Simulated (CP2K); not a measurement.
# SiHSClF (SMILES F[Si](S)Cl): a chain of runs, part 2 of 3

CP2K 2026.2.

### 3 The singlet cation: energy and forces at IPEA1-xTB (run 2)

File mol.inp:

```
&GLOBAL
 PROJECT_NAME mol
 RUN_TYPE ENERGY_FORCE
 PRINT_LEVEL MEDIUM
&END

&FORCE_EVAL
 METHOD QS
 &DFT
  CHARGE 1
  MULTIPLICITY 1
  &QS
   METHOD XTB
   EPS_DEFAULT 1.0E-10
   &XTB
    GFN_TYPE TBLITE
    &TBLITE
     METHOD IPEA1
    &END
    CHECK_ATOMIC_CHARGES F
   &END
  &END
  &POISSON
   PERIODIC NONE
   POISSON_SOLVER ANALYTIC
  &END
  &SCF
   SCF_GUESS ATOMIC
   EPS_SCF 1.0E-07
   MAX_SCF 150
   ADDED_MOS 4
   &DIAGONALIZATION
    ALGORITHM STANDARD
   &END
   &MIXING
    METHOD DIRECT_P_MIXING
    ALPHA 0.4
   &END
   &SMEAR ON
    METHOD FERMI_DIRAC
    ELECTRONIC_TEMPERATURE [K] 300
   &END
  &END
  &PRINT
   &MOMENTS
    PERIODIC F
    REFERENCE COM
    MAX_MOMENT 1
   &END
   &MO ON
    ENERGIES T
    OCCUPATION_NUMBERS T
    NDIGITS 6
    &EACH
     QS_SCF 0
    &END
    ADD_LAST NUMERIC
   &END
   &HIRSHFELD OFF
   &END
  &END
 &END
 &SUBSYS
  &CELL
   ABC [angstrom] 10.8 11.6 9.3
   PERIODIC NONE
  &END
  &COORD
   F      7.026471     6.644843     4.484707
   Si     5.798432     5.694694     4.214928
   S      4.240422     6.113676     5.527754
   Cl     6.355868     3.823635     4.426139
   H      4.306807     7.412952     5.408172
  &END
  &TOPOLOGY
   &CENTER_COORDINATES
   &END
  &END
 &END
 &PRINT
  &FORCES ON
  &END
 &END
&END
```

Started as:

```console
OMP_NUM_THREADS=1 cp2k.psmp -i mol.inp -o mol.out
```

What it wrote (excerpt; [...] marks lines left out):

```text
CP2K| version string:                                       CP2K version 2026.2
[...]
 GLOBAL| Method name                                                        CP2K
[...]
 GLOBAL| Run type                                                   ENERGY_FORCE
[...]
                             - Atoms:                                          5
[...]
                             - Spherical basis functions:                     34
[...]
 Number of electrons:                                                         24
[...]
  *** SCF run converged in    24 steps ***
[...]
  Fermi energy:                                                -0.55767387598114
[...]
 TB_DIPOLE| Moment [Debye]         -1.82956638       1.73624757      -0.54292555
 TB_DIPOLE| Derivative [a.u.]       0.00000000       0.00000000       0.00000000
[...]
 ENERGY| Total FORCE_EVAL ( QS ) energy [hartree]            -15.698044543193291
[...]
```

Wall time 0.95 s (1 thread of AMD EPYC 7B13 (Zen 3), shared host); peak memory 0.19 GiB.

### 4 The singlet cation: a structure relaxation at IPEA1-xTB (run 3)

File calc.inp:

```
&GLOBAL
   PROJECT calc
   RUN_TYPE GEO_OPT
   PRINT_LEVEL LOW
&END GLOBAL

&FORCE_EVAL
   METHOD QS
   &DFT
      CHARGE 1
      &QS
         METHOD XTB
         EPS_DEFAULT 1.0E-10
         &XTB
            GFN_TYPE TBLITE
            &TBLITE
               METHOD IPEA1
            &END TBLITE
            CHECK_ATOMIC_CHARGES F
         &END XTB
      &END QS
      &POISSON
         PERIODIC NONE
         POISSON_SOLVER ANALYTIC
      &END POISSON
      &SCF
         SCF_GUESS ATOMIC
         EPS_SCF 1.0E-07
         MAX_SCF 150
         ADDED_MOS 4
         &DIAGONALIZATION
            ALGORITHM STANDARD
         &END DIAGONALIZATION
         &MIXING
            METHOD DIRECT_P_MIXING
            ALPHA 0.4
         &END MIXING
         &SMEAR ON
            METHOD FERMI_DIRAC
            ELECTRONIC_TEMPERATURE [K] 300
         &END SMEAR
      &END SCF
      &PRINT
         &MOMENTS
            PERIODIC F
            REFERENCE COM
            MAX_MOMENT 1
         &END MOMENTS
         &MULLIKEN OFF
         &END MULLIKEN
         &HIRSHFELD OFF
         &END HIRSHFELD
      &END PRINT
   &END DFT
   &SUBSYS
      &CELL
         ABC 10.8 11.6 9.3
         PERIODIC NONE
      &END CELL
      &COORD
         F      7.026471     6.644843     4.484707
         Si     5.798432     5.694694     4.214928
         S      4.240422     6.113676     5.527754
         Cl     6.355868     3.823635     4.426139
         H      4.306807     7.412952     5.408172
      &END COORD
      &TOPOLOGY
         &CENTER_COORDINATES
         &END CENTER_COORDINATES
      &END TOPOLOGY
   &END SUBSYS
&END FORCE_EVAL

&MOTION
   &GEO_OPT
      OPTIMIZER LBFGS
      MAX_ITER 100
      MAX_FORCE 4.5E-04
      RMS_FORCE 3.0E-04
   &END GEO_OPT
   &PRINT
      &TRAJECTORY
         &EACH
            GEO_OPT 1
         &END EACH
      &END TRAJECTORY
      &FORCES ON
         &EACH
            GEO_OPT 1
         &END EACH
      &END FORCES
      &RESTART OFF
      &END RESTART
      &RESTART_HISTORY OFF
      &END RESTART_HISTORY
   &END PRINT
&END MOTION
```

Started as:

```console
OMP_NUM_THREADS=1 cp2k.psmp calc.inp > calc.out
```

What it wrote:

```text
CP2K| version string:                                       CP2K version 2026.2
 CP2K| Input file name                                                  calc.inp

 GLOBAL| Basis set file name                                           BASIS_SET
 GLOBAL| Potential file name                                           POTENTIAL
 GLOBAL| Coordinate file name                                      __STD_INPUT__
 GLOBAL| Method name                                                        CP2K
 GLOBAL| Project name                                                       calc
 GLOBAL| Run type                                                        GEO_OPT
 GLOBAL| FFT library                                                       FFTW3
 GLOBAL| Diagonalization library                                       ScaLAPACK
 GLOBAL| Global print level                                                  LOW
 GLOBAL| Total number of message passing processes                             1
 GLOBAL| Number of threads for this process                                    1
 GLOBAL| CPU model name                                            AMD EPYC 7B13

 GENERATE|  Preliminary Number of Bonds generated:                             0
 GENERATE|  Achieved consistency in connectivity generation.

                  #####   #####        #     #   #     #       #
                 #     # #     #      #    ##### #     #   # #####  ####
                 #     # #           #       #   ###   #       #   #    #
                 #     #  #####     #        #   #  #  #   #   #   ######
                 #   # #       #   #         #   #   # #   #   #   #
                 #    #  #     #  #          #   #  #  # # #   #    #   #
                  #### #  #####  #           #   ###   ##  #   #     ###

                                   IPEA1-xTB
                                 Version 0.0

 TOTAL NUMBERS AND MAXIMUM NUMBERS

  Total number of            - Atomic kinds:                                   5
                             - Atoms:                                          5
                             - Shell sets:                                    14
                             - Shells:                                        14
                             - Primitive Cartesian functions:                 80
                             - Cartesian basis functions:                     37
                             - Spherical basis functions:                     34

  Maximum angular momentum of the orbital basis functions:                     2

 SCF PARAMETERS         Density guess:                                    ATOMIC
                        --------------------------------------------------------
                        max_scf:                                             150
                        max_scf_history:                                       0
                        max_diis:                                              4
                        --------------------------------------------------------
                        eps_scf:                                        1.00E-07
                        eps_scf_history:                                0.00E+00
                        eps_diis:                                       1.00E-01
                        eps_eigval:                                     1.00E-05
                        --------------------------------------------------------
                        level_shift [a.u.]:                             0.000000
                        added MOs                                        22    0
                        --------------------------------------------------------
                        Mixing method:                           DIRECT_P_MIXING
                        --------------------------------------------------------
                        Smear method:                                FERMI_DIRAC
                        Electronic temperature [K]:                        300.0
                        Electronic temperature [a.u.]:                  9.50E-04
                        Accuracy threshold:                             1.00E-10
                        --------------------------------------------------------
                        No outer SCF

 *******************************************************************************
 ***                     STARTING GEOMETRY OPTIMIZATION                      ***
 ***                                 L-BFGS                                  ***
 *******************************************************************************

 L-BFGS| RUNNING THE L-BFGS-B CODE
 L-BFGS| Machine precision = 2.220D-16

 L-BFGS| N =           15    M =            5
 L-BFGS| This problem is unconstrained.

 L-BFGS| At X0         0 variables are exactly at the bounds

 --------------------------
 OPTIMIZATION STEP:      1
 --------------------------

 Extrapolation method: initial_guess

 Number of electrons:                                                         24
 Number of occupied orbitals:                                                 12
 Number of molecular orbitals:                                                34

 Number of orbital functions:                                                 34
 Number of independent orbital functions:                                     34

 SCF WAVEFUNCTION OPTIMIZATION

[... 30 lines left out ...]
  Repulsive potential energy:                                   0.07117541746118
[... 14 lines left out ...]
 TB_DIPOLE| Derivative [a.u.]       0.00000000       0.00000000       0.00000000
[... 44 lines left out ...]
 TB_DIPOLE| Dipole type                                             non-periodic
[... 41 lines left out ...]
  Electronic entropic energy:                                  -0.00000000000000
[... 28 lines left out ...]
 OPT| Convergence limit for RMS step size                           0.0015000000
[... 46 lines left out ...]
  Non-self consistent dispersion energy:                       -0.00199890263566
[... 27 lines left out ...]
 OPT| Maximum step size is converged                                          NO
[... 48 lines left out ...]
  Self-consistent dispersion energy:                            0.00000000000000
[... 27 lines left out ...]
 OPT| Convergence limit for maximum step size                       0.0030000000
[... 49 lines left out ...]
  Electrostatic energy:                                         0.08869358724627
[... 28 lines left out ...]
  Step     Update method      Time    Convergence         Total energy    Change
[... 28 lines left out ...]
 TB_DIPOLE| Ref. Point [Bohr]      10.38292250      10.53786652       8.45365294
[... 30 lines left out ...]
 OPT| RMS gradient is converged                                               NO
[... 45 lines left out ...]
 TB_DIPOLE| Dipole type                                             non-periodic
[... 30 lines left out ...]
 OPT| Convergence limit for RMS gradient                            0.0003000000
[... 44 lines left out ...]
  Total energy (extrapolated to T->0):                        -15.72988106035812
[... 29 lines left out ...]
 OPT| Maximum gradient is converged                                           NO
[... 45 lines left out ...]
  Total energy:                                               -15.72991149950919
[... 29 lines left out ...]
 OPT| Convergence limit for maximum gradient                        0.0004500000
[... 44 lines left out ...]
  Fermi energy:                                                -0.50096401823151
[... 28 lines left out ...]
 OPT| RMS step size is converged                                              NO
[... 45 lines left out ...]
  Electronic entropic energy:                                  -0.00000000000000
[... 28 lines left out ...]
 OPT| Convergence limit for RMS step size                           0.0015000000
[... 45 lines left out ...]
  Non-self consistent dispersion energy:                       -0.00198253987628
[... 27 lines left out ...]
 OPT| Maximum step size is converged                                          NO
[... 47 lines left out ...]
  Self-consistent dispersion energy:                            0.00000000000000
[... 27 lines left out ...]
 OPT| Convergence limit for maximum step size                       0.0030000000
[... 46 lines left out ...]
  Electrostatic energy:                                         0.09045691932874
[... 22 lines left out ...]
 OPT| Total energy [hartree]                                      -15.7300529421
[... 51 lines left out ...]
  Repulsive potential energy:                                   0.09349350165300
[... 14 lines left out ...]
 TB_DIPOLE| Derivative [a.u.]       0.00000000       0.00000000       0.00000000
[... 59 lines left out ...]
  Core Hamiltonian energy:                                    -15.91220303109998
[... 14 lines left out ...]
 TB_DIPOLE| Moment [Debye]         -1.43694335       1.46353047       0.67874104
[... 59 lines left out ...]
  *** SCF run converged in     9 steps ***
[... 15 lines left out ...]
 TB_DIPOLE| Moment [a.u.]          -0.55375910       0.56942187       0.26328376
[... 48 lines left out ...]
  Step     Update method      Time    Convergence         Total energy    Change
[... 26 lines left out ...]
 TB_DIPOLE| Ref. Point [Bohr]      10.37189278      10.53615023       8.44991850
[... 38 lines left out ...]
  Fermi energy:                                                -0.50105786920261
[... 28 lines left out ...]
 OPT| RMS step size is converged                                              NO
[... 45 lines left out ...]
  Electronic entropic energy:                                  -0.00000000000000
[... 28 lines left out ...]
 OPT| Convergence limit for RMS step size                           0.0015000000
[... 44 lines left out ...]
  Non-self consistent dispersion energy:                       -0.00198288841470
[... 1 line left out ...]
  Electronic entropic energy:                                  -0.00000000000000
  Fermi energy:                                                -0.50109616098578

  Total energy:                                               -15.73009250625089
  Total energy (extrapolated to T->0):                        -15.73009250625089

 TB_DIPOLE| Dipole type                                             non-periodic
 TB_DIPOLE| Ref. Point [Bohr]      10.37278762      10.53655283       8.44998302
 TB_DIPOLE| Moment [a.u.]          -0.55166817       0.56913285       0.26996196
 TB_DIPOLE| Moment [Debye]         -1.40220050       1.44659126       0.68617480
 TB_DIPOLE| Derivative [a.u.]       0.00000000       0.00000000       0.00000000

 ENERGY| Total FORCE_EVAL ( QS ) energy [hartree]            -15.730092506250891

 L-BFGS| At iterate   18    f= -1.57301D+01    |proj g|=  3.52980D-04

 OPT| **************************************************************************
 OPT| Step number                                                             18
 OPT| Optimization method                                                  LBFGS
 OPT| Total energy [hartree]                                      -15.7300925063
 OPT| Effective energy change [hartree]                            -0.0000006659
 OPT| Decrease in energy                                                     YES
 OPT| Used time [s]                                                        0.021
 OPT|
 OPT| Maximum step size                                             0.0026587993
 OPT| Convergence limit for maximum step size                       0.0030000000
 OPT| Maximum step size is converged                                         YES
 OPT|
 OPT| RMS step size                                                 0.0009850082
 OPT| Convergence limit for RMS step size                           0.0015000000
 OPT| RMS step size is converged                                             YES
 OPT|
 OPT| Maximum gradient                                              0.0003529799
 OPT| Convergence limit for maximum gradient                        0.0004500000
 OPT| Maximum gradient is converged                                          YES
 OPT|
 OPT| RMS gradient                                                  0.0001738769
 OPT| Convergence limit for RMS gradient                            0.0003000000
 OPT| RMS gradient is converged                                              YES
 OPT| **************************************************************************
 OPT| Estimated peak process memory after this step [MiB]                    194

 *******************************************************************************
 ***                    GEOMETRY OPTIMIZATION COMPLETED                      ***
 *******************************************************************************

 write_final_structure: Optimization converged, writing XYZ file gladly:
  calc-FINAL-1_18.xyz

 write_final_structure: Optimization converged, writing CIF file gladly:
  calc-FINAL-1_18.cif

 write_final_structure: Done!

                    Reevaluating energy at the minimum

 Extrapolation method: ASPC

 Number of electrons:                                                         24
 Number of occupied orbitals:                                                 12
 Number of molecular orbitals:                                                34

 Number of orbital functions:                                                 34
 Number of independent orbital functions:                                     34

 SCF WAVEFUNCTION OPTIMIZATION

  Step     Update method      Time    Convergence         Total energy    Change
  ------------------------------------------------------------------------------
     1 TBLite/Diag 0.40E+00    0.1     4.5703E-09       -15.7300925063 -1.57E+01

  *** SCF run converged in     1 steps ***

  Core Hamiltonian energy:                                    -15.91198778531504
  Repulsive potential energy:                                   0.09339615791155
  Electrostatic energy:                                         0.09048200956732
  Self-consistent dispersion energy:                            0.00000000000000
  Non-self consistent dispersion energy:                       -0.00198288841470
  Correction for halogen bonding:                               0.00000000000000
  Electronic entropic energy:                                  -0.00000000000000
  Fermi energy:                                                -0.50109616162626

  Total energy:                                               -15.73009250625088
  Total energy (extrapolated to T->0):                        -15.73009250625088

 TB_DIPOLE| Dipole type                                             non-periodic
 TB_DIPOLE| Ref. Point [Bohr]      10.37278762      10.53655283       8.44998302
 TB_DIPOLE| Moment [a.u.]          -0.55166819       0.56913284       0.26996197
 TB_DIPOLE| Moment [Debye]         -1.40220055       1.44659125       0.68617482
 TB_DIPOLE| Derivative [a.u.]       0.00000000       0.00000000       0.00000000

 ENERGY| Total FORCE_EVAL ( QS ) energy [hartree]            -15.730092506250877

 MEMORY| Estimated peak process memory [MiB]                                 194

 -------------------------------------------------------------------------------
 -                                                                             -
 -                                T I M I N G                                  -
 -                                                                             -
 -------------------------------------------------------------------------------
 SUBROUTINE                       CALLS  ASD         SELF TIME        TOTAL TIME
                                MAXIMUM       AVERAGE  MAXIMUM  AVERAGE  MAXIMUM
 CP2K                                 1  1.0    0.004    0.004    0.626    0.626
 cp_geo_opt                           1  2.0    0.000    0.000    0.614    0.614
 geoopt_lbfgs                         1  3.0    0.000    0.000    0.614    0.614
 cp_eval_at                          23  5.0    0.002    0.002    0.607    0.607
 cp_opt_gopt_step                    18  4.0    0.002    0.002    0.537    0.537
 qs_energies                         23  6.9    0.001    0.001    0.532    0.532
 qs_forces                           22  6.0    0.001    0.001    0.529    0.529
 scf_env_do_scf                      23  7.9    0.000    0.000    0.411    0.411
 scf_env_do_scf_inner_loop          221  9.0    0.073    0.073    0.410    0.410
 qs_scf_new_mos                     221 10.0    0.002    0.002    0.300    0.300
 cp_dbcsr_plus_fm_fm_t              266 11.8    0.002    0.002    0.174    0.174
 calculate_dm_sparse                244 11.0    0.001    0.001    0.161    0.161
 dbcsr_multiply_generic             366 13.0    0.008    0.008    0.157    0.157
 make_m2s                           732 14.0    0.005    0.005    0.088    0.088
 init_scf_run                        23  7.9    0.000    0.000    0.087    0.087
 -------------------------------------------------------------------------------

 -------------------------------------------------------------------------------
```

Run time: 1.5 s. Hardware: 1 thread of AMD EPYC 7B13 (Zen 3), shared host; peak memory 0.19 GiB.

Step by step:

| step | energy from the first frame kept (eV) | largest force (eV/Å) |
| --- | --- | --- |
| 1 | 0.0000 | 2.2101 |
| 2 | -0.1985 | 1.8358 |
| 3 | -0.4763 | 1.6783 |
| 4 | -0.5046 | 1.3043 |
| 5 | -0.5212 | 0.3583 |
| 6 | -0.5238 | 0.1870 |
| 7 | -0.5246 | 0.0890 |
| 8 | -0.5254 | 0.0857 |
| 9 | -0.5263 | 0.1229 |
| 10 | -0.5273 | 0.2117 |
| 11 | -0.5282 | 0.0765 |
| 12 | -0.5284 | 0.0445 |
| 13 | -0.5286 | 0.0400 |
| 14 | -0.5290 | 0.0724 |
| 15 | -0.5293 | 0.0554 |
| 16 | -0.5294 | 0.0526 |
| 17 | -0.5295 | 0.0246 |
| 18 | -0.5295 | 0.0199 |
| 19 | -0.5295 | 0.0199 |

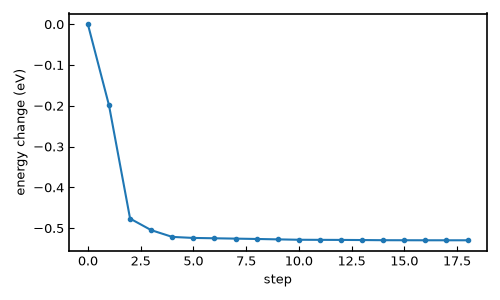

Energy along the run.

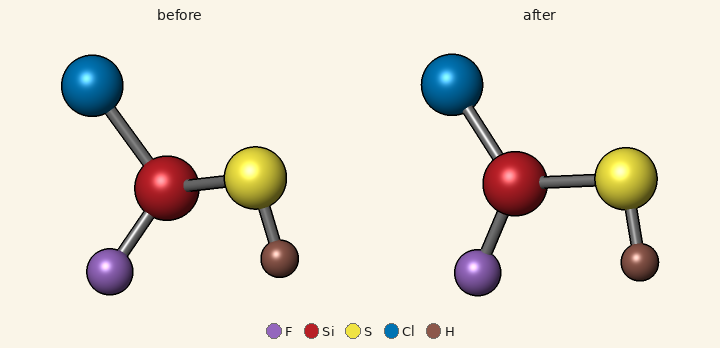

Before and after, at one scale.

After the run. Bond lengths: F1–Si2 1.543 Å, Si2–S3 2.017 Å, Si2–Cl4 1.907 Å, S3–H5 1.314 Å. Angles: F1–Si2–S3 118.8°, F1–Si2–Cl4 116.8°, S3–Si2–Cl4 124.4°, Si2–S3–H5 98.3°.

(Part 2 of 3 ends here.)
